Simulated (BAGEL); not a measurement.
# GeSiH4O2 (SMILES [OH][Ge][O][SiH3]): HF/STO-3G (density fitting with cc-pvqz-jkfit)

What is the energy change on altering one bond length of GeSiH4O2 at HF/STO-3G (density fitting with cc-pvqz-jkfit)? 

The results are computed with BAGEL 1.2.2.

## 1. Starting point

GeSiH4O2 has 8 atoms, charge 0, and is taken as a singlet. SMILES: `[OH][Ge][O][SiH3]`. The shape is that of a PBE0-D4/def2-TZVP optimisation. This is one conformer, not always the lowest.

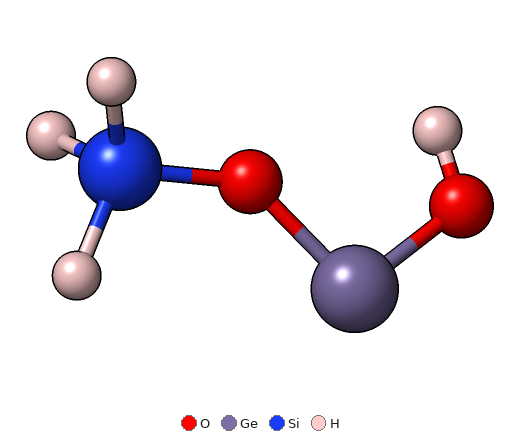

The structure, seen from a chosen angle (oxygen red, germanium purple, silicon blue, hydrogen pink).

## 2. The energy at HF/STO-3G (density fitting with cc-pvqz-jkfit)

calc.json reads:

```json
{ "bagel": [

{
  "title": "molecule",
  "basis": "sto-3g",
  "df_basis": "cc-pvqz-jkfit",
  "angstrom": true,
  "geometry": [
    { "atom": "O", "xyz": [       1.410100,       2.505300,       0.149500 ] },
    { "atom": "Ge", "xyz": [       1.623900,       0.902600,      -0.581400 ] },
    { "atom": "O", "xyz": [       0.084300,       0.200200,       0.031000 ] },
    { "atom": "Si", "xyz": [      -0.715100,      -1.229100,      -0.056600 ] },
    { "atom": "H", "xyz": [       0.587200,       2.577300,       0.646600 ] },
    { "atom": "H", "xyz": [      -2.046000,      -1.018000,      -0.682500 ] },
    { "atom": "H", "xyz": [       0.048600,      -2.214700,      -0.872700 ] },
    { "atom": "H", "xyz": [      -0.900800,      -1.780800,       1.310300 ] }
  ]
},

{
  "title": "hf"
},

{
  "title": "print",
  "file": "orbitals.molden",
  "orbitals": true
}

]}
```

Launch:

```console
$ BAGEL_NUM_THREADS=1 BAGEL calc.json > calc.out
```

The program printed:

```text
* using 1 threads per process

  ===============================================================
  ===============================================================

  *** Geometry ***

  { "atom" : "O", "xyz" : [      2.664703,      4.734331,      0.282514 ] },
  { "atom" : "Ge", "xyz" : [      3.068726,      1.705667,     -1.098687 ] },
  { "atom" : "O", "xyz" : [      0.159304,      0.378323,      0.058582 ] },
  { "atom" : "Si", "xyz" : [     -1.351343,     -2.322662,     -0.106958 ] },
  { "atom" : "H", "xyz" : [      1.109647,      4.870391,      1.221897 ] },
  { "atom" : "H", "xyz" : [     -3.866380,     -1.923741,     -1.289738 ] },
  { "atom" : "H", "xyz" : [      0.091841,     -4.185176,     -1.649164 ] },
  { "atom" : "H", "xyz" : [     -1.702265,     -3.365224,      2.476108 ] },

  Number of auxiliary basis functions:      782

  Since a DF basis is specified, we compute 2- and 3-index integrals:
    o Being stored without compression. Storage requirement is 0.011 GB

  Number of basis functions:       41
  Number of electrons      :       66

    * METHOD: MOLECULE                             0.65

  *** RHF ***

  === Nuclear Repulsion ===
   339.7826885601

      * DIIS with orbital gradients will be used.

  === RHF iteration (sto-3g) ===
      0      -2487.28688840          0.01327125           0.11
      1      -2487.37353236          0.00596979           0.10
      2      -2487.38990587          0.00081675           0.10
      3      -2487.39055017          0.00030318           0.10
      4      -2487.39062026          0.00009510           0.10
      5      -2487.39063142          0.00002875           0.10
      6      -2487.39063261          0.00000521           0.10
      7      -2487.39063265          0.00000158           0.10
      8      -2487.39063265          0.00000044           0.10
      9      -2487.39063265          0.00000017           0.10
     10      -2487.39063265          0.00000007           0.10
     11      -2487.39063265          0.00000003           0.11
     12      -2487.39063265          0.00000001           0.10
    * SCF iteration converged.

    * Permanent dipole moment:
           (    0.277914,     0.377047,    -0.015274) a.u.

    * METHOD: HF                                   1.54

    * METHOD: PRINT                                0.00

  ===============================================================
```

Run time: 2.3 s. Hardware: 1 thread of Arm Neoverse V1, shared host; peak memory 0.11 GiB.

## 3. The distorted shape, same level

job.json reads:

```json
{ "bagel" : [

{
  "title" : "molecule",
  "basis" : "sto-3g",
  "df_basis" : "cc-pvqz-jkfit",
  "angstrom" : true,
  "geometry" : [
    { "atom" : "O", "xyz" : [       2.474780,       2.336426,       0.650201 ] },
    { "atom" : "Ge", "xyz" : [       2.688580,       0.733726,      -0.080699 ] },
    { "atom" : "O", "xyz" : [       1.148980,       0.031326,       0.531701 ] },
    { "atom" : "Si", "xyz" : [       0.349580,      -1.397974,       0.444101 ] },
    { "atom" : "H", "xyz" : [       1.651880,       2.408426,       1.147301 ] },
    { "atom" : "H", "xyz" : [      -2.046000,      -1.018000,      -0.682500 ] },
    { "atom" : "H", "xyz" : [       1.113280,      -2.383574,      -0.371999 ] },
    { "atom" : "H", "xyz" : [       0.163880,      -1.949674,       1.811001 ] }
  ]
},

{
  "title" : "hf"
},

{
  "title" : "print",
  "file" : "orbitals.molden",
  "orbitals" : true
}

]}
```

Launch:

```console
$ BAGEL_NUM_THREADS=1 BAGEL job.json > job.out
```

The program printed:

```text
* using 1 threads per process

  ===============================================================
  ===============================================================

  *** Geometry ***

  { "atom" : "O", "xyz" : [      4.676656,      4.415205,      1.228702 ] },
  { "atom" : "Ge", "xyz" : [      5.080680,      1.386541,     -0.152499 ] },
  { "atom" : "O", "xyz" : [      2.171258,      0.059198,      1.004769 ] },
  { "atom" : "Si", "xyz" : [      0.660610,     -2.641788,      0.839229 ] },
  { "atom" : "H", "xyz" : [      3.121601,      4.551266,      2.168085 ] },
  { "atom" : "H", "xyz" : [     -3.866380,     -1.923741,     -1.289738 ] },
  { "atom" : "H", "xyz" : [      2.103794,     -4.504302,     -0.702976 ] },
  { "atom" : "H", "xyz" : [      0.309688,     -3.684350,      3.422296 ] },

  Number of auxiliary basis functions:      782

  Since a DF basis is specified, we compute 2- and 3-index integrals:
    o Being stored without compression. Storage requirement is 0.011 GB

  Number of basis functions:       41
  Number of electrons      :       66

    * METHOD: MOLECULE                             0.66

  *** RHF ***

  === Nuclear Repulsion ===
   336.0777374552

      * DIIS with orbital gradients will be used.

  === RHF iteration (sto-3g) ===
      0      -2486.96786983          0.01524298           0.11
      1      -2487.10786581          0.00784907           0.12
      2      -2487.14612006          0.00108577           0.11
      3      -2487.14703687          0.00055201           0.11
      4      -2487.14725551          0.00010961           0.10
      5      -2487.14727013          0.00003986           0.11
      6      -2487.14727216          0.00001565           0.11
      7      -2487.14727244          0.00000352           0.11
      8      -2487.14727245          0.00000117           0.11
      9      -2487.14727245          0.00000041           0.11
     10      -2487.14727245          0.00000014           0.11
     11      -2487.14727245          0.00000005           0.12
     12      -2487.14727245          0.00000002           0.11
     13      -2487.14727245          0.00000001           0.11
    * SCF iteration converged.

    * Permanent dipole moment:
           (   -0.446723,     0.325517,    -0.287037) a.u.

    * METHOD: HF                                   1.78

    * METHOD: PRINT                                0.00

  ===============================================================
```

Wall time 2.6 s (1 thread of Arm Neoverse V1, shared host); peak memory 0.1 GiB.

## 4. Outcome

Level: HF/STO-3G (density fitting with cc-pvqz-jkfit).

| quantity | value |
| --- | --- |
| first shape: total energy | -2487.39063 Eh |
| first shape: dipole moment | 1.19 D |
| first shape: HOMO energy | -6.57 eV |
| first shape: LUMO energy | 5.83 eV |
| first shape: HOMO–LUMO gap | 12.39 eV |
| distorted shape: total energy | -2487.14727 Eh |
| distorted shape: dipole moment | 1.58 D |
| distorted shape: HOMO energy | -5.12 eV |
| distorted shape: LUMO energy | 4.08 eV |
| distorted shape: HOMO–LUMO gap | 9.21 eV |
| energy change with the Si4–H6 bond stretched from 1.486 to 2.674 Å | 6.622 eV |

What this shows: One bond (distorted shape) is far stretched, which a spin-restricted single reference describes badly; a broken-symmetry solution may lie lower. With the Si4–H6 bond stretched from 1.486 to 2.674 Å the energy rises by 6.62 eV (153 kcal/mol). The first shape isn't relaxed at this level, so the change isn't measured from a minimum. A restricted reference can't describe the breaking bond well at this length. The minimal basis adds a large error of its own.
